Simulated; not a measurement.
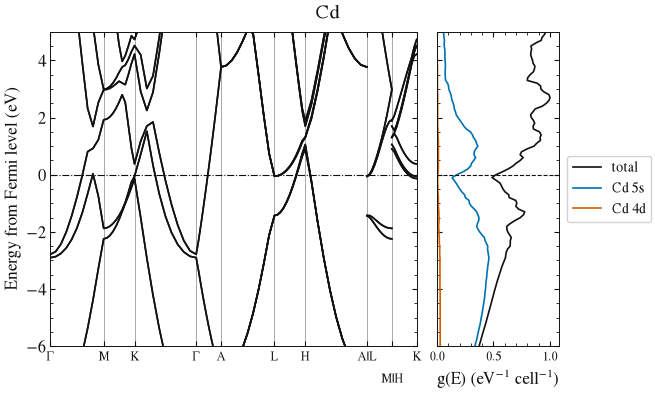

Band structure and density of states. Energies are counted from the Fermi level. The partial curves are projected on Löwdin-orthogonalised atomic shells; they sum to less than the total at higher energies, where shells without a projector contribute.

> What lattice type does the k path imply?

A hexagonal (primitive) lattice: the path Γ–M–K–Γ–A–L–H–A|L–M|H–K runs through the special points of its Brillouin zone.

System: Cd, space group P6_3/mmc, 2 atoms in the cell, hcp type.

```cif
data_structure
_symmetry_space_group_name_H-M 'P6_3/mmc'
_symmetry_Int_Tables_number 194
_cell_length_a 3.0387
_cell_length_b 3.0387
_cell_length_c 5.6584
_cell_angle_alpha 90.000
_cell_angle_beta 90.000
_cell_angle_gamma 120.000
_cell_volume 45.25
loop_
_atom_site_label
_atom_site_type_symbol
_atom_site_symmetry_multiplicity
_atom_site_Wyckoff_symbol
_atom_site_fract_x
_atom_site_fract_y
_atom_site_fract_z
_atom_site_occupancy
Cd1 Cd 2 d 0.33333 0.66667 0.75000 1
```

Computed with an electronic-structure code: DFT PBE, spin-orbit coupling, plane waves, PAW, 16×16×8 k mesh, 600 eV cutoff, Gaussian smearing of 0.05 eV.

> Does this material conduct, going by its bands?

A metal: bands cross the Fermi level along this path.

> Which levels at K lie nearest to the Fermi level?

At K the nearest levels lie 0.06 eV below and 0.38 eV above the Fermi level.

> What is the density of states at the Fermi level?

The density of states at the Fermi level is about 0.55 per eV and cell (mean within 0.25 eV), or 0.27 per atom.

Timing: a run of the calculation behind this (2 atoms in its input, 2 SCF iterations) took 41 s (wall time) on 8 threads (processor not recorded). The program was a development build.
